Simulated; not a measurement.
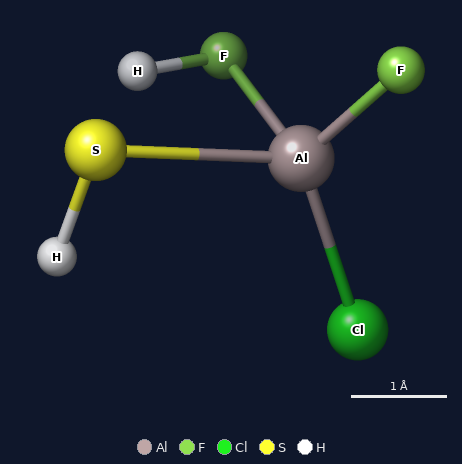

The input geometry (ball-and-stick view, seen on its broad side). Sticks mark near contacts. Bond lengths as drawn: Al–Cl 2.08 Å, Al–F 1.65 to 1.84 Å, Al–S 2.32 Å, F–H 1.12 Å and H–S 1.34 Å.

## Run report: AlH2SClF2, molecular dynamics (part 1 of 3)

- system: AlH2SClF2
- method: RKS BHLYP/def2-SVP

It belongs to a series of runs on one base structure; here: dynamics from the highest image of the converged band.

Input file
```yaml
crystal:
  periodic: [false, false, false]
  atoms:
    - { symbol: Al, position_ang: [-0.013804, -0.368034, -0.115292] }
    - { symbol: F, position_ang: [-0.224131, -0.181814, 1.702309] }
    - { symbol: F, position_ang: [1.467959, 0.22737, -0.51196] }
    - { symbol: Cl, position_ang: [-1.728259, 0.231653, -1.133138] }
    - { symbol: S, position_ang: [0.057988, -2.576903, 0.57466] }
    - { symbol: H, position_ang: [-1.252439, -2.803164, 0.383539] }
    - { symbol: H, position_ang: [-0.152119, -1.299408, 1.697985] }
basis:
  gaussian: { orbitals: def2-SVP }
hamiltonian:
  xc: { name: BHLYP }
md:
  timestep: 0.5
  n_steps: 200
  ensemble: nve
  temperature: 100.0
  initial_velocities: maxwell_boltzmann
  seed: 11415
```

Hardware: 2 threads of Arm Neoverse V1, 24 GiB of memory available, shared host.

Command:
```bash
dft run input.yaml --threads 2 --pin off --max-ram 3072MiB --backend cpu --events-out ev --progress --plain --runs-dir out
```

What the program printed
```
Engine: dft, aarch64-unknown-linux-gnu
Functional definition: BHLYP
  parameter a = 0.5
  exchange = (1 - a)*b88_x + a*exact_x
  correlation = lyp_c
899 factors; integrals over basis functions are off by at most 3.9e-4 eV
mean field evaluation 1: about -35408.5137 eV, gradient 4.1e1 eV
mean field evaluation 2: about -35408.0733 eV, gradient 4.7e1 eV
mean field evaluation 4: about -35411.3121 eV, gradient 8.8e-1 eV
mean field evaluation 8: about -35411.3448 eV, gradient 4.2e-2 eV
mean field -35411.34481842 eV, -1301.3429194051 hartree, gradient 5.1e-5 eV, S^2 0.000000; 0 other end points of the search recorded, 0 dependent functions left out
the calculation of the forces begins
reference -35411.34497895 eV, -1301.3429253048 hartree; 33, 33 occupied and 59, 59 virtual orbitals, 899 factors
md step     0: t =     0.00 fs  T =   100.0 K  F+E_penalty+E_count = -35411.34481842 eV  E_kin = 0.064630 eV  conserved = -35411.28018842 eV  (25 SCF iters)
these checks for a lower state are left out or cut short: starts, cluster_reference, orbital_swaps, neighbouring_geometries, increment
899 factors; integrals over basis functions are off by at most 3.8e-4 eV
mean field evaluation 16: about -35411.3120 eV, gradient 6.8e-1 eV
mean field -35411.34385821 eV, -1301.3428841183 hartree, gradient 1.3e-5 eV, S^2 0.000000; 0 other end points of the search recorded, 0 dependent functions left out
the calculation of the forces begins
reference -35411.34401871 eV, -1301.3428900164 hartree; 33, 33 occupied and 59, 59 virtual orbitals, 899 factors
md step     1: t =     0.50 fs  T =    98.5 K  F+E_penalty+E_count = -35411.34385821 eV  E_kin = 0.063670 eV  conserved = -35411.28018832 eV  (25 SCF iters)
[... from here on the SCF iterations and repeated set-up lines of each step are left out, up to the last step ...]
md step     2: t =     1.00 fs  T =    94.3 K  F+E_penalty+E_count = -35411.34113901 eV  E_kin = 0.060962 eV  conserved = -35411.28017740 eV  (25 SCF iters)
md step     3: t =     1.50 fs  T =    87.7 K  F+E_penalty+E_count = -35411.33685576 eV  E_kin = 0.056700 eV  conserved = -35411.28015575 eV  (25 SCF iters)
md step     4: t =     2.00 fs  T =    79.3 K  F+E_penalty+E_count = -35411.33137088 eV  E_kin = 0.051246 eV  conserved = -35411.28012483 eV  (25 SCF iters)
md step     5: t =     2.50 fs  T =    69.8 K  F+E_penalty+E_count = -35411.32519015 eV  E_kin = 0.045103 eV  conserved = -35411.28008740 eV  (25 SCF iters)
md step     6: t =     3.00 fs  T =    60.1 K  F+E_penalty+E_count = -35411.31891736 eV  E_kin = 0.038870 eV  conserved = -35411.28004758 eV  (24 SCF iters)
md step     7: t =     3.50 fs  T =    51.3 K  F+E_penalty+E_count = -35411.31318938 eV  E_kin = 0.033179 eV  conserved = -35411.28001032 eV  (24 SCF iters)
md step     8: t =     4.00 fs  T =    44.3 K  F+E_penalty+E_count = -35411.30859883 eV  E_kin = 0.028618 eV  conserved = -35411.27998065 eV  (25 SCF iters)
md step     9: t =     4.50 fs  T =    39.7 K  F+E_penalty+E_count = -35411.30561604 eV  E_kin = 0.025653 eV  conserved = -35411.27996274 eV  (24 SCF iters)
md step    10: t =     5.00 fs  T =    38.0 K  F+E_penalty+E_count = -35411.30452437 eV  E_kin = 0.024565 eV  conserved = -35411.27995908 eV  (24 SCF iters)
md step    11: t =     5.50 fs  T =    39.3 K  F+E_penalty+E_count = -35411.30538224 eV  E_kin = 0.025412 eV  conserved = -35411.27996978 eV  (24 SCF iters)
md step    12: t =     6.00 fs  T =    43.4 K  F+E_penalty+E_count = -35411.30802049 eV  E_kin = 0.028028 eV  conserved = -35411.27999267 eV  (24 SCF iters)
md step    13: t =     6.50 fs  T =    49.6 K  F+E_penalty+E_count = -35411.31207521 eV  E_kin = 0.032051 eV  conserved = -35411.28002376 eV  (25 SCF iters)
md step    14: t =     7.00 fs  T =    57.2 K  F+E_penalty+E_count = -35411.31704881 eV  E_kin = 0.036991 eV  conserved = -35411.28005828 eV  (25 SCF iters)
md step    15: t =     7.50 fs  T =    65.4 K  F+E_penalty+E_count = -35411.32238530 eV  E_kin = 0.042294 eV  conserved = -35411.28009093 eV  (25 SCF iters)
md step    16: t =     8.00 fs  T =    73.4 K  F+E_penalty+E_count = -35411.32754791 eV  E_kin = 0.047430 eV  conserved = -35411.28011770 eV  (25 SCF iters)
md step    17: t =     8.50 fs  T =    80.4 K  F+E_penalty+E_count = -35411.33208423 eV  E_kin = 0.051949 eV  conserved = -35411.28013565 eV  (25 SCF iters)
md step    18: t =     9.00 fs  T =    85.9 K  F+E_penalty+E_count = -35411.33567382 eV  E_kin = 0.055531 eV  conserved = -35411.28014314 eV  (32 SCF iters)
md step    19: t =     9.50 fs  T =    89.8 K  F+E_penalty+E_count = -35411.33815576 eV  E_kin = 0.058016 eV  conserved = -35411.28013976 eV  (26 SCF iters)
md step    20: t =    10.00 fs  T =    91.9 K  F+E_penalty+E_count = -35411.33953728 eV  E_kin = 0.059411 eV  conserved = -35411.28012603 eV  (32 SCF iters)
md step    21: t =    10.50 fs  T =    92.7 K  F+E_penalty+E_count = -35411.33998770 eV  E_kin = 0.059885 eV  conserved = -35411.28010313 eV  (32 SCF iters)
md step    22: t =    11.00 fs  T =    92.4 K  F+E_penalty+E_count = -35411.33982202 eV  E_kin = 0.059749 eV  conserved = -35411.28007316 eV  (32 SCF iters)
md step    23: t =    11.50 fs  T =    92.0 K  F+E_penalty+E_count = -35411.33947582 eV  E_kin = 0.059439 eV  conserved = -35411.28003683 eV  (32 SCF iters)
md step    24: t =    12.00 fs  T =    92.0 K  F+E_penalty+E_count = -35411.33948265 eV  E_kin = 0.059486 eV  conserved = -35411.27999694 eV  (32 SCF iters)
md step    25: t =    12.50 fs  T =    93.6 K  F+E_penalty+E_count = -35411.34044313 eV  E_kin = 0.060489 eV  conserved = -35411.27995451 eV  (32 SCF iters)
md step    26: t =    13.00 fs  T =    97.6 K  F+E_penalty+E_count = -35411.34300169 eV  E_kin = 0.063090 eV  conserved = -35411.27991154 eV  (32 SCF iters)
md step    27: t =    13.50 fs  T =   105.1 K  F+E_penalty+E_count = -35411.34782001 eV  E_kin = 0.067950 eV  conserved = -35411.27986980 eV  (32 SCF iters)
md step    28: t =    14.00 fs  T =   117.2 K  F+E_penalty+E_count = -35411.35555121 eV  E_kin = 0.075720 eV  conserved = -35411.27983150 eV  (32 SCF iters)
md step    29: t =    14.50 fs  T =   134.6 K  F+E_penalty+E_count = -35411.36680844 eV  E_kin = 0.087009 eV  conserved = -35411.27979979 eV  (32 SCF iters)
md step    30: t =    15.00 fs  T =   158.3 K  F+E_penalty+E_count = -35411.38212088 eV  E_kin = 0.102341 eV  conserved = -35411.27977968 eV  (32 SCF iters)
md step    31: t =    15.50 fs  T =   188.9 K  F+E_penalty+E_count = -35411.40186512 eV  E_kin = 0.122086 eV  conserved = -35411.27977909 eV  (32 SCF iters)
md step    32: t =    16.00 fs  T =   226.4 K  F+E_penalty+E_count = -35411.42615662 eV  E_kin = 0.146347 eV  conserved = -35411.27981002 eV  (32 SCF iters)
md step    33: t =    16.50 fs  T =   270.5 K  F+E_penalty+E_count = -35411.45468538 eV  E_kin = 0.174796 eV  conserved = -35411.27988906 eV  (31 SCF iters)
md step    34: t =    17.00 fs  T =   319.4 K  F+E_penalty+E_count = -35411.48648949 eV  E_kin = 0.206453 eV  conserved = -35411.28003691 eV  (31 SCF iters)
md step    35: t =    17.50 fs  T =   370.4 K  F+E_penalty+E_count = -35411.51968513 eV  E_kin = 0.239414 eV  conserved = -35411.28027162 eV  (31 SCF iters)
md step    36: t =    18.00 fs  T =   418.8 K  F+E_penalty+E_count = -35411.55124432 eV  E_kin = 0.270646 eV  conserved = -35411.28059805 eV  (26 SCF iters)
md step    37: t =    18.50 fs  T =   458.0 K  F+E_penalty+E_count = -35411.57700354 eV  E_kin = 0.296019 eV  conserved = -35411.28098448 eV  (31 SCF iters)
md step    38: t =    19.00 fs  T =   481.0 K  F+E_penalty+E_count = -35411.59221586 eV  E_kin = 0.310877 eV  conserved = -35411.28133919 eV  (31 SCF iters)
md step    39: t =    19.50 fs  T =   481.9 K  F+E_penalty+E_count = -35411.59297250 eV  E_kin = 0.311471 eV  conserved = -35411.28150197 eV  (31 SCF iters)
md step    40: t =    20.00 fs  T =   459.9 K  F+E_penalty+E_count = -35411.57854875 eV  E_kin = 0.297261 eV  conserved = -35411.28128741 eV  (31 SCF iters)
md step    41: t =    20.50 fs  T =   422.9 K  F+E_penalty+E_count = -35411.55393786 eV  E_kin = 0.273325 eV  conserved = -35411.28061255 eV  (31 SCF iters)
md step    42: t =    21.00 fs  T =   388.5 K  F+E_penalty+E_count = -35411.53071720 eV  E_kin = 0.251066 eV  conserved = -35411.27965144 eV  (31 SCF iters)
md step    43: t =    21.50 fs  T =   379.5 K  F+E_penalty+E_count = -35411.52412211 eV  E_kin = 0.245260 eV  conserved = -35411.27886202 eV  (32 SCF iters)
md step    44: t =    22.00 fs  T =   413.8 K  F+E_penalty+E_count = -35411.54620524 eV  E_kin = 0.267469 eV  conserved = -35411.27873632 eV  (32 SCF iters)
md step    45: t =    22.50 fs  T =   494.1 K  F+E_penalty+E_count = -35411.59877138 eV  E_kin = 0.319356 eV  conserved = -35411.27941577 eV  (32 SCF iters)
md step    46: t =    23.00 fs  T =   604.8 K  F+E_penalty+E_count = -35411.67144056 eV  E_kin = 0.390881 eV  conserved = -35411.28055990 eV  (32 SCF iters)
md step    47: t =    23.50 fs  T =   719.5 K  F+E_penalty+E_count = -35411.74661602 eV  E_kin = 0.464996 eV  conserved = -35411.28161963 eV  (32 SCF iters)
md step    48: t =    24.00 fs  T =   812.9 K  F+E_penalty+E_count = -35411.80757469 eV  E_kin = 0.525362 eV  conserved = -35411.28221233 eV  (31 SCF iters)
md step    49: t =    24.50 fs  T =   869.7 K  F+E_penalty+E_count = -35411.84435445 eV  E_kin = 0.562090 eV  conserved = -35411.28226490 eV  (31 SCF iters)
md step    50: t =    25.00 fs  T =   887.0 K  F+E_penalty+E_count = -35411.85518112 eV  E_kin = 0.573261 eV  conserved = -35411.28191981 eV  (31 SCF iters)
md step    51: t =    25.50 fs  T =   871.5 K  F+E_penalty+E_count = -35411.84459914 eV  E_kin = 0.563222 eV  conserved = -35411.28137697 eV  (32 SCF iters)
md step    52: t =    26.00 fs  T =   835.1 K  F+E_penalty+E_count = -35411.82053273 eV  E_kin = 0.539733 eV  conserved = -35411.28079953 eV  (32 SCF iters)
md step    53: t =    26.50 fs  T =   791.4 K  F+E_penalty+E_count = -35411.79175613 eV  E_kin = 0.511469 eV  conserved = -35411.28028727 eV  (26 SCF iters)
md step    54: t =    27.00 fs  T =   752.5 K  F+E_penalty+E_count = -35411.76625489 eV  E_kin = 0.486366 eV  conserved = -35411.27988931 eV  (31 SCF iters)
md step    55: t =    27.50 fs  T =   728.4 K  F+E_penalty+E_count = -35411.75036404 eV  E_kin = 0.470742 eV  conserved = -35411.27962248 eV  (31 SCF iters)
md step    56: t =    28.00 fs  T =   725.5 K  F+E_penalty+E_count = -35411.74840383 eV  E_kin = 0.468912 eV  conserved = -35411.27949176 eV  (32 SCF iters)
md step    57: t =    28.50 fs  T =   747.4 K  F+E_penalty+E_count = -35411.76254173 eV  E_kin = 0.483042 eV  conserved = -35411.27950017 eV  (32 SCF iters)
md step    58: t =    29.00 fs  T =   793.8 K  F+E_penalty+E_count = -35411.79271391 eV  E_kin = 0.513060 eV  conserved = -35411.27965403 eV  (32 SCF iters)
md step    59: t =    29.50 fs  T =   861.2 K  F+E_penalty+E_count = -35411.83652527 eV  E_kin = 0.556562 eV  conserved = -35411.27996309 eV  (31 SCF iters)
md step    60: t =    30.00 fs  T =   941.8 K  F+E_penalty+E_count = -35411.88913624 eV  E_kin = 0.608703 eV  conserved = -35411.28043301 eV  (31 SCF iters)
md step    61: t =    30.50 fs  T =  1024.6 K  F+E_penalty+E_count = -35411.94325699 eV  E_kin = 0.662209 eV  conserved = -35411.28104837 eV  (30 SCF iters)
md step    62: t =    31.00 fs  T =  1095.1 K  F+E_penalty+E_count = -35411.98951198 eV  E_kin = 0.707768 eV  conserved = -35411.28174439 eV  (31 SCF iters)
md step    63: t =    31.50 fs  T =  1137.6 K  F+E_penalty+E_count = -35412.01758697 eV  E_kin = 0.735212 eV  conserved = -35411.28237483 eV  (31 SCF iters)
md step    64: t =    32.00 fs  T =  1138.6 K  F+E_penalty+E_count = -35412.01860521 eV  E_kin = 0.735908 eV  conserved = -35411.28269728 eV  (31 SCF iters)
md step    65: t =    32.50 fs  T =  1093.0 K  F+E_penalty+E_count = -35411.98882892 eV  E_kin = 0.706397 eV  conserved = -35411.28243235 eV  (31 SCF iters)
md step    66: t =    33.00 fs  T =  1009.1 K  F+E_penalty+E_count = -35411.93365186 eV  E_kin = 0.652205 eV  conserved = -35411.28144674 eV  (31 SCF iters)
md step    67: t =    33.50 fs  T =   911.6 K  F+E_penalty+E_count = -35411.86913556 eV  E_kin = 0.589140 eV  conserved = -35411.27999513 eV  (32 SCF iters)
md step    68: t =    34.00 fs  T =   834.0 K  F+E_penalty+E_count = -35411.81775312 eV  E_kin = 0.538987 eV  conserved = -35411.27876624 eV  (32 SCF iters)
md step    69: t =    34.50 fs  T =   804.0 K  F+E_penalty+E_count = -35411.79809585 eV  E_kin = 0.519612 eV  conserved = -35411.27848373 eV  (32 SCF iters)
md step    70: t =    35.00 fs  T =   828.0 K  F+E_penalty+E_count = -35411.81442815 eV  E_kin = 0.535120 eV  conserved = -35411.27930788 eV  (26 SCF iters)
md step    71: t =    35.50 fs  T =   887.7 K  F+E_penalty+E_count = -35411.85438895 eV  E_kin = 0.573698 eV  conserved = -35411.28069107 eV  (32 SCF iters)
md step    72: t =    36.00 fs  T =   951.5 K  F+E_penalty+E_count = -35411.89682773 eV  E_kin = 0.614957 eV  conserved = -35411.28187122 eV  (32 SCF iters)
md step    73: t =    36.50 fs  T =   991.3 K  F+E_penalty+E_count = -35411.92307497 eV  E_kin = 0.640689 eV  conserved = -35411.28238639 eV  (32 SCF iters)
md step    74: t =    37.00 fs  T =   992.9 K  F+E_penalty+E_count = -35411.92398161 eV  E_kin = 0.641736 eV  conserved = -35411.28224525 eV  (32 SCF iters)
md step    75: t =    37.50 fs  T =   957.3 K  F+E_penalty+E_count = -35411.90040186 eV  E_kin = 0.618707 eV  conserved = -35411.28169475 eV  (32 SCF iters)
md step    76: t =    38.00 fs  T =   895.6 K  F+E_penalty+E_count = -35411.85982986 eV  E_kin = 0.578827 eV  conserved = -35411.28100283 eV  (32 SCF iters)
md step    77: t =    38.50 fs  T =   823.2 K  F+E_penalty+E_count = -35411.81240494 eV  E_kin = 0.532051 eV  conserved = -35411.28035355 eV  (32 SCF iters)
md step    78: t =    39.00 fs  T =   755.3 K  F+E_penalty+E_count = -35411.76799746 eV  E_kin = 0.488159 eV  conserved = -35411.27983830 eV  (32 SCF iters)
md step    79: t =    39.50 fs  T =   704.2 K  F+E_penalty+E_count = -35411.73463645 eV  E_kin = 0.455150 eV  conserved = -35411.27948644 eV  (25 SCF iters)
md step    80: t =    40.00 fs  T =   678.6 K  F+E_penalty+E_count = -35411.71789772 eV  E_kin = 0.438598 eV  conserved = -35411.27929930 eV  (26 SCF iters)
md step    81: t =    40.50 fs  T =   683.1 K  F+E_penalty+E_count = -35411.72078430 eV  E_kin = 0.441515 eV  conserved = -35411.27926949 eV  (25 SCF iters)
md step    82: t =    41.00 fs  T =   718.5 K  F+E_penalty+E_count = -35411.74377309 eV  E_kin = 0.464379 eV  conserved = -35411.27939449 eV  (26 SCF iters)
md step    83: t =    41.50 fs  T =   781.6 K  F+E_penalty+E_count = -35411.78483023 eV  E_kin = 0.505160 eV  conserved = -35411.27966984 eV  (25 SCF iters)
md step    84: t =    42.00 fs  T =   865.4 K  F+E_penalty+E_count = -35411.83940567 eV  E_kin = 0.559283 eV  conserved = -35411.28012218 eV  (33 SCF iters)
md step    85: t =    42.50 fs  T =   958.7 K  F+E_penalty+E_count = -35411.90034327 eV  E_kin = 0.619605 eV  conserved = -35411.28073835 eV  (33 SCF iters)
md step    86: t =    43.00 fs  T =  1047.0 K  F+E_penalty+E_count = -35411.95812149 eV  E_kin = 0.676645 eV  conserved = -35411.28147615 eV  (32 SCF iters)
md step    87: t =    43.50 fs  T =  1113.2 K  F+E_penalty+E_count = -35412.00168670 eV  E_kin = 0.719469 eV  conserved = -35411.28221764 eV  (31 SCF iters)
md step    88: t =    44.00 fs  T =  1141.5 K  F+E_penalty+E_count = -35412.02046659 eV  E_kin = 0.737728 eV  conserved = -35411.28273817 eV  (27 SCF iters)
md step    89: t =    44.50 fs  T =  1122.1 K  F+E_penalty+E_count = -35412.00791429 eV  E_kin = 0.725184 eV  conserved = -35411.28273028 eV  (31 SCF iters)
md step    90: t =    45.00 fs  T =  1058.5 K  F+E_penalty+E_count = -35411.96603285 eV  E_kin = 0.684080 eV  conserved = -35411.28195275 eV  (31 SCF iters)
md step    91: t =    45.50 fs  T =   971.7 K  F+E_penalty+E_count = -35411.90850463 eV  E_kin = 0.627994 eV  conserved = -35411.28051074 eV  (31 SCF iters)
```

Run time: the BHLYP/def2-SVP dynamics run behind this (7 atoms in its input) took 7.3 min of wall time on 2 threads of Arm Neoverse V1. The machine was shared, and the program was a development build.
